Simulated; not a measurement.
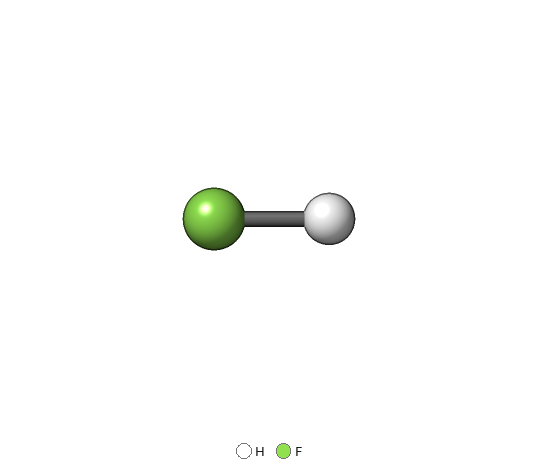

Harmonic vibrations computed with RKS PBE0-D4/def2-TZVP at a stationary point of the same level.

How many imaginary frequencies does it have?

A minimum: no imaginary frequency, and the lowest mode lies at 4153 cm⁻¹.

How many vibrational modes are there, and where do they lie?

1 modes: 4153 cm⁻¹.

Cost: the PBE0-D4/def2-TZVP vibrational analysis behind this (2 atoms in its input) took 1.1 s of wall time on 2 threads of Arm Neoverse V2. The host was shared, so the time is rough. The program was a development build.
